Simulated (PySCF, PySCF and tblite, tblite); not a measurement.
# C7H9N: a scan of pyramidal angle, part 4 of 4

PySCF and tblite. Atoms count from 0.

## 18. Couplings, coordinate held at -26.1: B3LYP/pcJ-1+6-31G*

The job: settings as JSON, then the geometry in Å.

```
{"job": {"kind": "j", "xc": "B3LYP", "basis": {"default": "6-31G*", "H": "pcJ-1", "N": "pcJ-1"}, "nuclei": ["H", "N"], "every": 2, "pop": false}, "charge": 0, "multiplicity": 1}
C      2.812279    -0.038055    -0.862872
C      1.930988    -0.190599    -0.067275
C      0.810492    -0.373557     0.838936
C      0.166204     0.964162     1.111416
C     -0.970518     1.339234     0.547757
C     -1.738421     0.454066    -0.397691
N     -0.981575    -0.691666    -0.839048
C     -0.233465    -1.329048     0.206440
H      3.604101     0.089149    -1.538921
H      1.186488    -0.799252     1.777617
H      0.700686     1.620336     1.784706
H     -1.414258     2.298338     0.773967
H     -2.069864     1.025559    -1.267688
H     -2.639387     0.092860     0.122253
H     -0.474375    -0.567941    -1.702121
H      0.259008    -2.216805    -0.195557
H     -0.941566    -1.636591     0.982899
```

What it wrote:

```text
coarse grid: 14248 points
cycle   1  E = -326.7955665420  dE =  1.182e+00  |g| = 5.086e-01  |ddm| = 3.949e+00
cycle   2  E = -326.7938682680  dE =  1.698e-03  |g| = 5.347e-01  |ddm| = 1.112e+00
cycle   3  E = -326.8630378393  dE = -6.917e-02  |g| = 9.307e-02  |ddm| = 6.020e-01
cycle   4  E = -326.8645585439  dE = -1.521e-03  |g| = 3.552e-02  |ddm| = 1.096e-01
cycle   5  E = -326.8647645098  dE = -2.060e-04  |g| = 2.021e-02  |ddm| = 4.546e-02
cycle   6  E = -326.8648569006  dE = -9.239e-05  |g| = 6.368e-03  |ddm| = 2.163e-02
cycle   7  E = -326.8648667688  dE = -9.868e-06  |g| = 6.908e-04  |ddm| = 5.716e-03
final grid: 137800 points
cycle   8  E = -326.8175893994  dE = -4.437e-05  |g| = 6.688e-03  |ddm| = 3.275e-02
cycle   9  E = -326.8175845198  dE =  4.880e-06  |g| = 8.062e-03  |ddm| = 1.448e-02
cycle  10  E = -326.8176009360  dE = -1.642e-05  |g| = 1.259e-03  |ddm| = 8.781e-03
cycle  11  E = -326.8176012161  dE = -2.802e-07  |g| = 6.723e-04  |ddm| = 1.526e-03
cycle  12  E = -326.8176013257  dE = -1.096e-07  |g| = 1.481e-04  |ddm| = 6.531e-04
cycle  13  E = -326.8176013309  dE = -5.194e-09  |g| = 4.354e-05  |ddm| = 1.806e-04
cycle  14  E = -326.8176013313  dE = -3.795e-10  |g| = 1.073e-05  |ddm| = 4.563e-05
converged SCF energy = -326.8176013313

Indirect spin-spin couplings (Hz)
  i      j    bonds     total        FC       PSO       DSO        SD
  6 N    9 H    3     -1.509    -1.614    -0.051     0.172    -0.016
  6 N   10 H    4     -0.373    -0.472    -0.085     0.167     0.017
  6 N   11 H    3     -1.603    -1.745    -0.028     0.182    -0.012
  6 N   12 H    2     -0.732    -0.621    -0.157     0.040     0.006
  6 N   13 H    2     -2.841    -2.795    -0.097     0.019     0.032
  6 N   14 H    1    -83.783   -80.254    -2.794    -0.438    -0.297
  6 N   15 H    2     -1.251    -1.213    -0.077     0.028     0.011
  6 N   16 H    2     -2.379    -2.315    -0.088     0.011     0.013
  8 H    9 H    4     -4.010    -3.473     0.995    -1.532         -
  8 H   10 H    5     -0.248     0.104     0.512    -0.863         -
  8 H   11 H    6     -0.451    -0.139     0.531    -0.843         -
  8 H   12 H    7     -0.219    -0.009     0.347    -0.557         -
  8 H   13 H    7     -0.448    -0.126     0.706    -1.027         -
  8 H   14 H    6     -0.226    -0.029    -0.222     0.025         -
  8 H   15 H    5     -0.219     0.115     0.313    -0.647         -
  8 H   16 H    5     -0.834    -0.374     0.889    -1.348         -
  9 H   10 H    3      6.814     6.666     0.151    -0.003         -
  9 H   11 H    4     -2.293    -1.748     1.089    -1.634         -
  9 H   12 H    5      0.212     0.729     1.243    -1.760         -
  9 H   13 H    5      3.764     4.073     0.735    -1.045         -
  9 H   14 H    4     -1.013    -0.544     1.446    -1.915         -
  9 H   15 H    3      0.935     1.023     0.398    -0.486         -
  9 H   16 H    3      4.225     4.033    -0.149     0.341         -
 10 H   11 H    3     11.439    11.865     0.029    -0.455         -
 10 H   12 H    4     -2.485    -1.912     1.095    -1.669         -
 10 H   13 H    4     -3.949    -3.390     1.043    -1.602         -
 10 H   14 H    5     -0.443     0.032     1.086    -1.562         -
 10 H   15 H    4      1.089     1.616     1.309    -1.836         -
 10 H   16 H    4     -0.828    -0.420     0.842    -1.250         -
 11 H   12 H    3      4.891     4.895     0.260    -0.264         -
 11 H   13 H    3      2.054     2.229     0.575    -0.750         -
 11 H   14 H    4     -0.710    -0.252     1.227    -1.685         -
 11 H   16 H    5     -0.415     0.002     0.761    -1.178         -
 12 H   13 H    2    -19.498   -19.087     1.598    -2.010         -
 12 H   14 H    3      6.658     6.496    -0.004     0.167         -
 12 H   15 H    4      0.269     0.616     1.530    -1.878         -
 12 H   16 H    4     -0.453     0.003     1.366    -1.822         -
 13 H   14 H    3      9.798    10.147     2.904    -3.254         -
 13 H   15 H    4     -0.620    -0.252     1.192    -1.560         -
 14 H   15 H    3      4.209     4.105     0.235    -0.131         -
 14 H   16 H    3     14.433    14.808     3.125    -3.499         -
 15 H   16 H    2    -14.126   -13.671     1.500    -1.955         -
```

Run time: 36 s. Hardware: 1 thread of Intel Xeon Platinum 8488C, shared host; peak memory 0.95 GiB.

Key values: HOMO -5.73 eV, LUMO 0.45 eV; dipole 0.53 D.

## 19. The scan in numbers

The job: settings as JSON, then the geometry in Å.

```
{"job": {"smiles": "C#CC1C=CCNC1", "charge": 0, "mult": 1, "motion": "pyramidal angle", "what": "nitrogen in a ring", "atoms": [6], "drives": [{"terms": [["t", [14, 5, 7, 6], 0.3333333333333333], ["t", [5, 7, 14, 6], 0.3333333333333333], ["t", [7, 14, 5, 6], 0.3333333333333333]], "values": [-1.3, -1, -0.7, -0.35, 0, 0.35, 0.7, 1, 1.3], "scaled": true}], "study": "scan", "seed": 790, "jobs": [{"kind": "nmr", "xc": "PBE0", "basis": "pcSseg-1", "every": 1}, {"kind": "j", "xc": "B3LYP", "basis": {"default": "6-31G*", "H": "pcJ-1", "N": "pcJ-1"}, "nuclei": ["H", "N"], "every": 2}], "xc": "PBE0", "basis": "pcSseg-1", "kind": "scan"}, "charge": 0, "multiplicity": 1}
C      2.794465    -0.042773    -0.878977
C      1.917908    -0.207641    -0.080643
C      0.798891    -0.383461     0.830424
C      0.169411     0.961394     1.098341
C     -0.971994     1.328225     0.540009
C     -1.742714     0.434548    -0.391745
N     -0.993691    -0.717371    -0.864991
C     -0.251034    -1.334853     0.213215
H      3.585653     0.088791    -1.555131
H      1.177798    -0.809289     1.767703
H      0.715852     1.623623     1.755494
H     -1.415118     2.290558     0.753196
H     -2.091204     1.004956    -1.256661
H     -2.633686     0.062096     0.133740
H     -0.336832    -0.425246    -1.584008
H      0.236398    -2.234617    -0.170900
H     -0.967099    -1.626911     0.987100
```

What it wrote:

```text
coordinate    xTB      DFT (kcal/mol)
    42.00    5.185    4.448
    34.50    2.813    2.140
    25.50    3.449    2.407
    13.20    5.758    4.016
    -0.10    6.863    4.890
   -13.60    5.038    3.767
   -26.10    1.518    1.181
   -35.00    0.000    0.000
   -42.20    1.837    1.849
```

Shieldings (ppm) of atoms that vary much, hydrogens weighed ten times:

```tsv
coordinate (°)	DFT energy (kcal/mol)	N6	H14	H13	C7	C5
42.0	4.45	216.0	30.87	28.30	130.9	134.3
34.5	2.14	220.1	30.98	28.14	133.7	136.7
25.5	2.41	229.6	30.98	27.91	135.9	138.5
13.2	4.02	243.2	30.84	27.70	137.1	139.6
-0.1	4.89	252.7	30.56	27.64	137.2	139.9
-13.6	3.77	252.1	30.32	27.78	136.2	139.6
-26.1	1.18	241.7	30.28	28.01	135.1	138.4
-35.0	0.00	231.1	30.33	28.18	134.3	136.8
-42.2	1.85	223.7	30.31	28.31	133.2	135.0
```

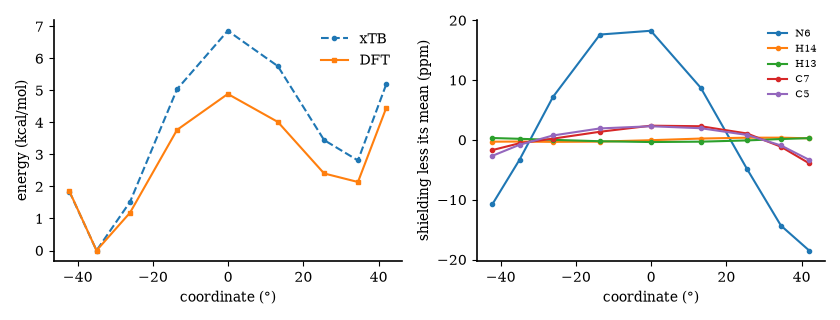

Energy and shieldings along the coordinate.

Couplings (Hz) that vary most among those listed at every point:

```tsv
coordinate (°)	N6–H14	H14–H16	H13–H14	H14–H15	H12–H14	N6–H9
42.0	-57.9	2.0	5.7	4.1	1.3	-4.3
25.5	-83.3	-0.9	1.9	5.9	2.2	-5.5
-0.1	-107.0	3.3	-0.7	8.2	6.6	-4.1
-26.1	-83.8	14.4	9.8	4.2	6.7	-1.5
-42.2	-57.3	13.7	12.8	1.3	3.9	-0.5
```

## 20. Results

What follows sums up all 4 parts.

```
                   quantity                        value
energy range along the scan  DFT 4.89, xTB 6.86 kcal/mol
             range of σ(N6)           216.0 to 252.7 ppm
```

In words: The coupling N6–H14 swings from -107.0 to -57.3 Hz along the coordinate. The DFT energy changes by 4.89 kcal/mol over the points computed, against kT of 0.59 kcal/mol at 298 K.
